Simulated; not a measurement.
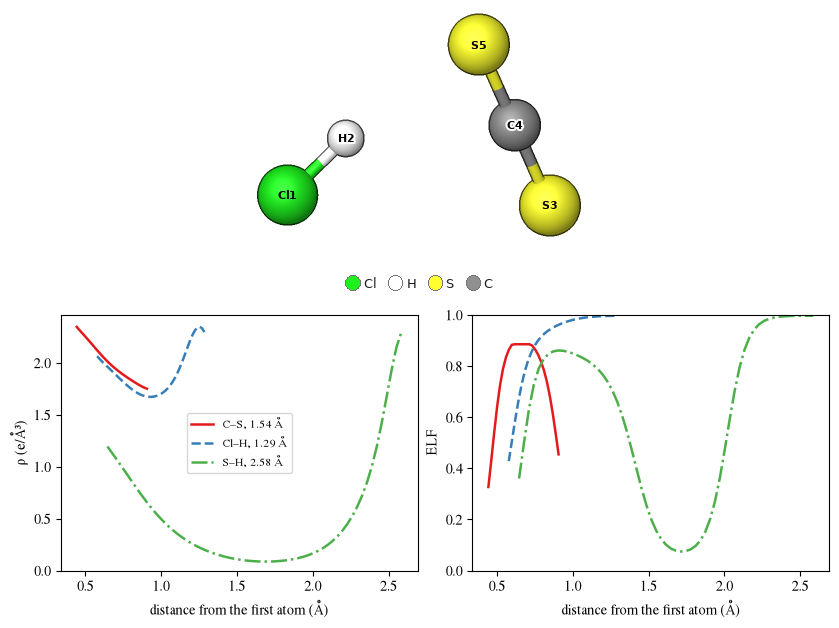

Figure. HCl···CS2 (SMILES Cl.S=C=S). Total electron density and electron localisation function along straight lines between neighbouring atoms. The curves leave out the atomic cores. The structure is drawn too.

Geometry: PBE0-D4/def2-TZVP.

Theory: RKS PBE0-D4/def2-TZVPPD.

```yaml
atoms:
  - { symbol: Cl, position_ang: [-0.3936, 0.1185, -2.5004] }
  - { symbol: H, position_ang: [0.3500, -0.0503, -1.4659] }
  - { symbol: S, position_ang: [-1.4310, 0.2683, 1.7888] }
  - { symbol: C, position_ang: [0.0119, -0.0223, 1.3261] }
  - { symbol: S, position_ang: [1.4626, -0.3144, 0.8514] }
```

Compare the contacts.

Answer. C–S (1.54 Å): ρ at the midpoint is about 1.9 e/Å³; the ELF peaks at about 0.90 between the atoms, as expected for a covalent bond.
Cl–H (1.29 Å): ρ at the midpoint is about 2 e/Å³; the ELF climbs to about 1 towards the hydrogen, as it does in any bond to H.
S5···H2 (2.58 Å): the density falls to about 0.09 e/Å³ on the way; the ELF dips to about 0.05 between them.

Timing: the PBE0-D4/def2-TZVPPD run behind this (5 atoms in its input) took 2.5 s of wall time on 4 threads of Arm Neoverse V2. Launch command: `dft run in.yaml --threads 4 --pin off --events-out ev --progress --plain --max-ram 9574MiB`. The host was shared, so the time is rough. The program was a development build.
